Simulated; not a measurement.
# Tin, hcp: HSE06 after PBE

How do the levels change when part of the exchange is made exact, and what does it cost? Spin polarisation is left out. The geometry was relaxed under PBE beforehand and is kept. Exact exchange is dear, so the k-mesh is coarse, and PBE is run on the same mesh for comparison.

Computed with an electronic-structure code (DFT, plane waves (420 eV) with PBE-made PAW files, scalar-relativistic; functionals as named at each step, unless a step says otherwise).

### Step 1. The structure to begin with

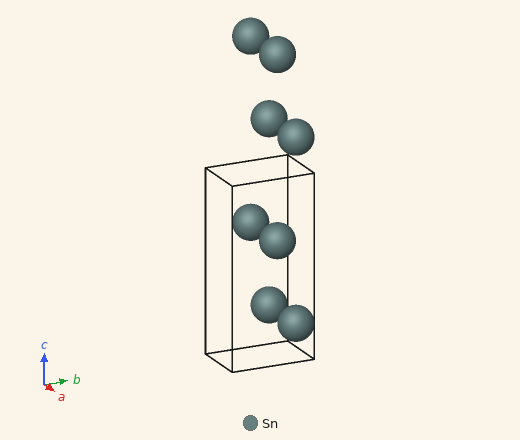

Start, viewed slightly off an axis; tin teal. 2×1×2 cells are drawn. Any atoms on the faces are drawn again on the opposite ones.

As a file:

```xyz
2
Lattice="3.3773 0.0000 0.0000 -1.6886 2.9248 0.0000 0.0000 0.0000 5.6150" Properties=species:S:1:pos:R:3 pbc="T T T"
Sn    0.0000    1.9499    1.4038
Sn    1.6886    0.9749    4.2113
```

### Step 2. PBE, coarse mesh

The run with PBE.

File input.yaml:

```yaml
crystal:
  lattice:
    - [3.3772842046, 0.0, 0.0]
    - [-1.6886421023, 2.924813917, 0.0]
    - [0.0, 0.0, 5.6150201079]
  atoms:
    - { symbol: Sn, position: [0.3333333333, 0.6666666667, 0.25] }
    - { symbol: Sn, position: [0.6666666667, 0.3333333333, 0.75] }
hamiltonian:
  xc: pbe
  pseudopotentials:
    kind: paw
    paw:
      Sn: "pseudopotentials/Sn.paw"
basis:
  ecutwfc: 420
  fft_grid_basis: typed
kpoints:
  mp_grid: { grid: [6, 6, 3], shift: [0, 0, 0] }
magnetization:
  spin_polarized: false
scf:
  occupations: { method: fermi_dirac, width: 0.1 }
```

On the command line:

```bash
$ dft run input.yaml --threads 4 --pin off --max-ram 8192MiB --backend cpu --events-out ev --progress --plain --runs-dir out
```

What it wrote (excerpt; [...] marks lines left out):

```text
Warning: RAYON_NUM_THREADS=4 ignored (pool sized by the plan → 4); use --threads N
[...]
Pseudopotentials: kind: paw
Pseudopotential: Sn, paw, valence charge 14, recommended cutoff 420 eV (normal), <dir>
Functional definition: PBE
[...]
Crystal: 2 atoms, lattice volume = 55.465 Å³
Basis set: ecut = 420 eV, 1099 PW (Γ)
Bands: 18, of which v1, the nominal top of the filled ones, is band 14 counted from 1 (13 counted from 0)
Symmetry: 24 space group operations
Space group: P63/mmc (ITA 194), of the structure as read, at distance tolerance 3.8e-5 Å
k-points: 14 of 108
[...]
SCF iter   1: F=—  HF=-12048.297362 eV  |F-HF|=—  |Δ(HF+E_count)|=         —  Δρ=1.80e-3  dr2=2.65e-3  ethr=1.77e-3  ⟨swp⟩=5.6  Hψ=1235  notcnv=0
[...]
SCF iter   7: F=-12048.295513 eV  HF=-12048.295513 eV  |F-HF|=6.55e-9  |Δ(HF+E_count)|=   6.30e-8  Δρ=3.57e-6  dr2=5.83e-9  ethr=3.57e-10  ⟨swp⟩=2.0  Hψ=505  notcnv=0
[...]
SCF converged after 7 iterations
Free energy (F): -12048.295513 eV
[...]
E sigma→0 (E₀):  -12048.275144 eV
Entropy (-TS):   -0.040740 eV (-20.370 meV/atom)
Fermi energy:    10.572522 eV
[...]
```

Wall time 0.27 s (4 threads of Arm Neoverse V2, shared host); peak memory 0.28 GiB.

### Step 3. HSE06 on the coarse mesh

The run with HSE06.

Changes to input.yaml since step 2:

```diff
@@ -9,3 +9,3 @@
 hamiltonian:
-  xc: pbe
+  xc: hse06
   pseudopotentials:
```

On the command line:

```bash
$ dft run input.yaml --threads 4 --pin off --max-ram 8192MiB --backend cpu --events-out ev --progress --plain --runs-dir out
```

What it wrote (excerpt; [...] marks lines left out):

```text
Warning: RAYON_NUM_THREADS=4 ignored (pool sized by the plan → 4); use --threads N
[...]
[... 2 set-up lines as earlier in the session ...]
Functional definition: HSE06
[...]
Crystal: 2 atoms, lattice volume = 55.465 Å³
Basis set: ecut = 420 eV, 1099 PW (Γ)
Bands: 18, of which v1, the nominal top of the filled ones, is band 14 counted from 1 (13 counted from 0)
[... 2 set-up lines as earlier in the session ...]
k-points: 14 of 108
[...]
SCF iter   1: F=—  HF=-12048.296424 eV  |F-HF|=—  |Δ(HF+E_count)|=         —  Δρ=1.78e-3  dr2=2.64e-3  ethr=1.77e-3  ⟨swp⟩=6.0  Hψ=1035  notcnv=0
[...]
Frozen-core exchange: fock
[...]
SCF 2 stopped early in 6 iterations: F = -12056.369901 eV  dr2 = 1.66e-6
hybrid outer 1: dexx = +4.450e-3 eV, tail = 5.77e-5 eV
[...]
Frozen-core exchange: fock
[...]
SCF iter   3: F=-12056.369574 eV  HF=-12056.369574 eV  |F-HF|=4.82e-10  |Δ(HF+E_count)|=   1.73e-8  Δρ=3.09e-6  dr2=6.64e-8  ethr=5.08e-12  ⟨swp⟩=4.1  Hψ=1392  notcnv=0
[...]
hybrid outer 2: dexx = +5.033e-7 eV, tail = 1.43e-7 eV, Δε = 2.26e-3 eV (about 2.05e-4 eV left of the loop's levels)
hybrid SCF converged: 2 outer / 9 inner (+8 warm-up), last move |dexx| = 5.03e-7 eV, tail = 1.43e-7 eV
Stability not checked: this state was not tested for a lower state beside it, because the functional holds exact exchange (a hybrid, or Hartree-Fock), whose exchange loop this test does not read (fock_operator; see scf.lower_state_search)
Free energy (F): -12056.369575 eV
Frozen-core exchange: fock
[...]
E sigma→0 (E₀):  -12056.350425 eV
Entropy (-TS):   -0.038300 eV (-19.150 meV/atom)
Fermi energy:    10.542588 eV
[...]
--- Band table (eV; the first three rows and the last of 14) ---
  k-point 0: bands = ["-13.3238", "-13.3238", "-13.3217", "-13.3187", "-13.3139", "-13.3139", "-13.2621", "-13.2621", "-13.1785", "-13.1785", "-1.8089", "2.7994", "5.3365", "17.0635", "17.0635", "18.7002", "18.8403", "18.8403"]
[...]
```

It took 4.1 s on 4 threads of Arm Neoverse V2, shared host; peak memory 0.96 GiB.

### Step 4. The functionals compared

```tsv
functional	gap on the mesh	Fermi energy (eV)	SCF cycles	exchange loops	CPU time
PBE	none (levels filled in part)	10.573	7	-	0.69 s
HSE06	none (levels filled in part)	10.543	17	2	12 s
```

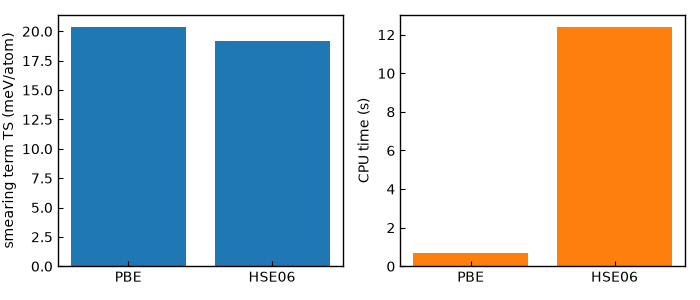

Smearing term and CPU time by functional.

### Step 5. Results

| quantity | value |
| --- | --- |
| PBE: gap | none (levels filled in part) |
| HSE06: gap | none (levels filled in part) |
| HSE06: SCF cycles, exchange loops | 17, 2 |
| HSE06: CPU time over that of PBE | 18 |
| HSE06: relative to alpha-Sn (diamond) | +163 meV/atom |

What this shows: Neither PBE nor HSE06 shows a clean gap on this mesh. HSE06 cost 18 times the CPU time of PBE. HSE06 needed 2 outer loops of the exchange operator. The dense-mesh value adds -16.1 meV/atom, the change that PBE shows between the coarse mesh and its own dense run (not shown). Under HSE06 it lies 163 meV/atom above alpha-Sn (diamond) (computed apart in the same way); on such meshes a few tens of meV are uncertain for metals. Absolute energies differ from functional to functional, by eV per atom at times, and say nothing by themselves.
